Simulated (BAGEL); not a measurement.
**CHFGeN (SMILES N#[C][GeH][F]) at ROHF/6-31G(d) (density fitting with qzvpp-jkfit, spherical functions)**

What is the energy change on altering one bond length of CHFGeN at ROHF/6-31G* (density fitting with qzvpp-jkfit, spherical functions)? 

The results are computed with BAGEL 1.2.2.

6 further runs of the same task are left out: 6 that didn't finish.

### 1 The structure to begin with

CHFGeN: 5 atoms, total charge 0, spin state doublet. As SMILES, `N#[C][GeH][F]`. The shape is that of a PBE0-D4/def2-TZVP optimisation.

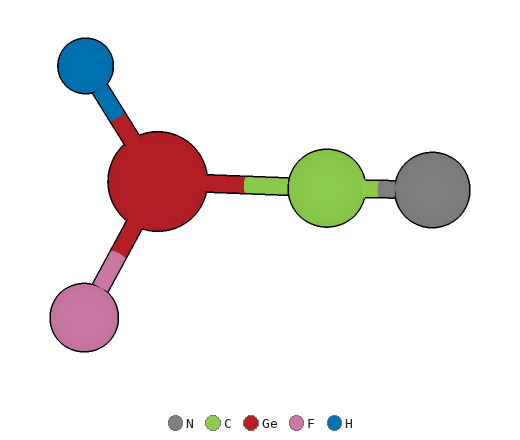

The structure, seen from a chosen angle (nitrogen grey, carbon green, germanium red, fluorine pink, hydrogen blue).

### 2 The energy at ROHF/6-31G(d) (density fitting with qzvpp-jkfit, spherical functions)

The input, calc.json:

```json
{ "bagel" : [

{
  "title" : "molecule",
  "basis" : "6-31gs.json",
  "df_basis" : "qzvpp-jkfit",
  "angstrom" : true,
  "geometry" : [
    { "atom" : "N", "xyz" : [       0.957700,      -1.505100,       1.476800 ] },
    { "atom" : "C", "xyz" : [       0.548100,      -0.785300,       0.674000 ] },
    { "atom" : "Ge", "xyz" : [       0.026100,       0.350100,      -0.788100 ] },
    { "atom" : "F", "xyz" : [      -1.661000,       0.033000,      -1.014600 ] },
    { "atom" : "H", "xyz" : [       0.178900,       1.833700,      -0.389500 ] }
  ]
},

{ "title" : "rohf", "nopen" : 1 },

{ "title" : "print", "file" : "orbitals.molden", "orbitals" : true }

]}
```

The basis set 6-31G* is read from a file made from the Basis Set Exchange's data (not shown).

On the command line:

```
BAGEL_NUM_THREADS=1 BAGEL calc.json > calc.out
```

Log:

```text
* using 1 threads per process

  ===============================================================
  ===============================================================

  *** Geometry ***

  { "atom" : "N", "xyz" : [      1.809791,     -2.844227,      2.790748 ] },
  { "atom" : "C", "xyz" : [      1.035759,     -1.484002,      1.273675 ] },
  { "atom" : "Ge", "xyz" : [      0.049322,      0.661593,     -1.489293 ] },
  { "atom" : "F", "xyz" : [     -3.138835,      0.062361,     -1.917316 ] },
  { "atom" : "H", "xyz" : [      0.338072,      3.465191,     -0.736048 ] },

  Number of auxiliary basis functions:      513

  Since a DF basis is specified, we compute 2- and 3-index integrals:
    o Being stored without compression. Storage requirement is 0.024 GB

  Number of basis functions:       76
  Number of electrons      :       55

    * METHOD: MOLECULE                             0.28

  *** Open-shell HF ***

  === Nuclear Repulsion ===
   231.8675469934

      * DIIS with orbital gradients will be used.

  === ROHF iteration (6-31gs.json) ===
      0      -2267.09214126          0.04951044           0.14
      1      -2267.20738628          0.04532762           0.14
      2      -2267.25588383          0.03987115           0.14
      3      -2267.40033777          0.00313723           0.14
      4      -2267.40185579          0.00136993           0.14
      5      -2267.40234797          0.00038574           0.14
      6      -2267.40244936          0.00012401           0.14
      7      -2267.40247874          0.00004934           0.14
      8      -2267.40248613          0.00001909           0.14
      9      -2267.40249024          0.00001084           0.14
     10      -2267.40249047          0.00000458           0.14
     11      -2267.40249071          0.00000223           0.14
     12      -2267.40249072          0.00000120           0.14
     13      -2267.40249073          0.00000061           0.14
     14      -2267.40249074          0.00000033           0.14
     15      -2267.40249074          0.00000018           0.14
     16      -2267.40249073          0.00000012           0.14
     17      -2267.40249073          0.00000004           0.14
     18      -2267.40249073          0.00000002           0.14
     19      -2267.40249073          0.00000001           0.14
     20      -2267.40249073          0.00000001           0.14
    * SCF iteration converged.

    * S^2 (ROHF) is 0.7500

    * Permanent dipole moment:
           (   -0.439886,    -1.044468,     0.960991) a.u.

    * METHOD: ROHF                                 3.16

    * METHOD: PRINT                                0.01

  ===============================================================
```

It took 3.9 s on 1 thread of Arm Neoverse V1, shared host; peak memory 0.12 GiB.

### 3 The distorted shape, same level

The input, input.json:

```json
{ "bagel" : [

{
  "title" : "molecule",
  "basis" : "6-31gs.json",
  "df_basis" : "qzvpp-jkfit",
  "angstrom" : "true",
  "geometry" : [
    { "atom" : "N", "xyz" : [       1.210718,      -1.457544,       1.510769 ] },
    { "atom" : "C", "xyz" : [       0.801118,      -0.737744,       0.707969 ] },
    { "atom" : "Ge", "xyz" : [       0.279118,       0.397656,      -0.754131 ] },
    { "atom" : "F", "xyz" : [      -1.661000,       0.033000,      -1.014600 ] },
    { "atom" : "H", "xyz" : [       0.431918,       1.881256,      -0.355531 ] }
  ]
},

{
  "title" : "rohf",
  "charge" : 0,
  "nopen" : 1
},

{
  "title" : "print",
  "file" : "orbitals.molden",
  "orbitals" : "true"
}

]}
```

The basis set 6-31G* is read from a file made from the Basis Set Exchange's data (not shown).

On the command line:

```
BAGEL_NUM_THREADS=1 BAGEL input.json > input.out
```

Log:

```text
* using 1 threads per process

  ===============================================================
  ===============================================================

  *** Geometry ***

  { "atom" : "N", "xyz" : [      2.287925,     -2.754359,      2.854940 ] },
  { "atom" : "C", "xyz" : [      1.513894,     -1.394134,      1.337868 ] },
  { "atom" : "Ge", "xyz" : [      0.527457,      0.751461,     -1.425101 ] },
  { "atom" : "F", "xyz" : [     -3.138835,      0.062361,     -1.917316 ] },
  { "atom" : "H", "xyz" : [      0.816207,      3.555059,     -0.671856 ] },

  Number of auxiliary basis functions:      513

  Since a DF basis is specified, we compute 2- and 3-index integrals:
    o Being stored without compression. Storage requirement is 0.024 GB

  Number of basis functions:       76
  Number of electrons      :       55

    * METHOD: MOLECULE                             0.28

  *** Open-shell HF ***

  === Nuclear Repulsion ===
   219.2395659030

      * DIIS with orbital gradients will be used.

  === ROHF iteration (6-31gs.json) ===
      0      -2267.02446352          0.05144141           0.15
      1      -2267.12451462          0.04982889           0.14
      2      -2267.18651968          0.04398653           0.14
      3      -2267.36985632          0.00356934           0.14
      4      -2267.37183360          0.00169560           0.14
      5      -2267.37257180          0.00047757           0.14
      6      -2267.37273429          0.00016993           0.14
      7      -2267.37277997          0.00007151           0.14
      8      -2267.37279198          0.00002739           0.14
      9      -2267.37279694          0.00001668           0.14
     10      -2267.37279732          0.00000850           0.14
     11      -2267.37279755          0.00000444           0.14
     12      -2267.37279741          0.00000235           0.14
     13      -2267.37279738          0.00000120           0.14
     14      -2267.37279736          0.00000063           0.14
     15      -2267.37279735          0.00000036           0.14
     16      -2267.37279735          0.00000024           0.14
     17      -2267.37279735          0.00000011           0.14
     18      -2267.37279735          0.00000007           0.14
     19      -2267.37279735          0.00000004           0.14
     20      -2267.37279735          0.00000002           0.14
     21      -2267.37279735          0.00000001           0.14
     22      -2267.37279735          0.00000001           0.14
    * SCF iteration converged.

    * S^2 (ROHF) is 0.7500

    * Permanent dipole moment:
           (   -0.960139,    -1.121536,     0.824475) a.u.

    * METHOD: ROHF                                 3.48

    * METHOD: PRINT                                0.01

  ===============================================================
```

It took 4.2 s on 1 thread of Arm Neoverse V1, shared host; peak memory 0.12 GiB.

### 4 What came out

At ROHF/6-31G* (density fitting with qzvpp-jkfit, spherical functions):

```
                                                          quantity           value
                                         first shape: total energy  -2267.40249 Eh
                                        first shape: dipole moment          3.78 D
                                                 first shape: ⟨S²⟩           0.750
                                     distorted shape: total energy  -2267.37280 Eh
                                    distorted shape: dipole moment          4.30 D
                                             distorted shape: ⟨S²⟩           0.750
energy change with the Ge3–F4 bond stretched from 1.732 to 1.991 Å        0.808 eV
```

With the Ge3–F4 bond stretched from 1.732 to 1.991 Å the energy rises by 0.81 eV (18.6 kcal/mol). The first shape isn't relaxed at this level, so the change isn't measured from a minimum.
